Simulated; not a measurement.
# The band structure of 1T-CdBr₂ monolayer

1T-CdBr₂ monolayer, a = 3.995 Å in the plane. These bands were taken from a PBE calculation by the program (a plane-wave cutoff of 420 eV and 12 × 12 × 1 k-points). Zero is the top of the valence band.

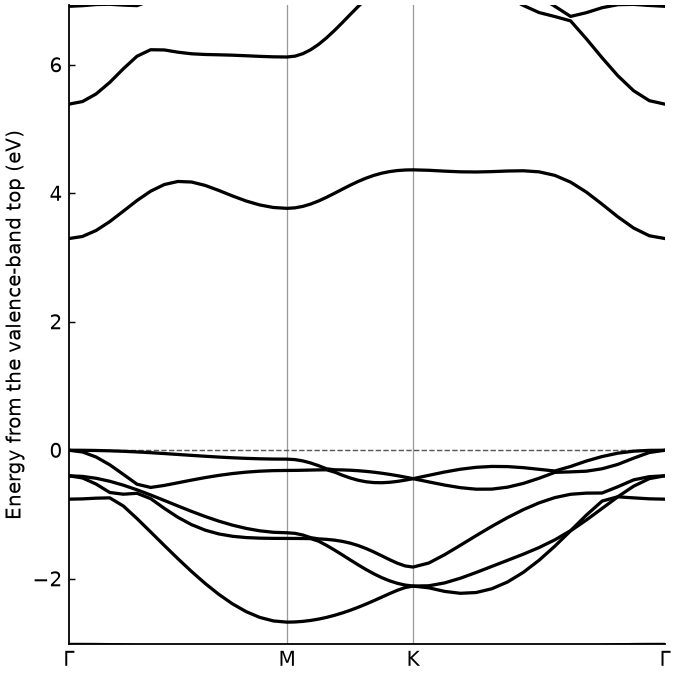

Both band edges lie at Γ on this path. The gap is 3.29 eV and direct on this path, to within 0.01 eV. The top valence bands (5 of them) reach down to −2.7 eV. PBE as a rule gives too small a gap, so the measured one is probably larger. Spin–orbit coupling isn't included.

Run time: 12 s on 2 threads of Arm Neoverse V1, shared host (SCF, bands and DOS, PBE-D3(BJ), CdBr2, 3 atoms, k-mesh 12×12×1, cutoff 420 eV).
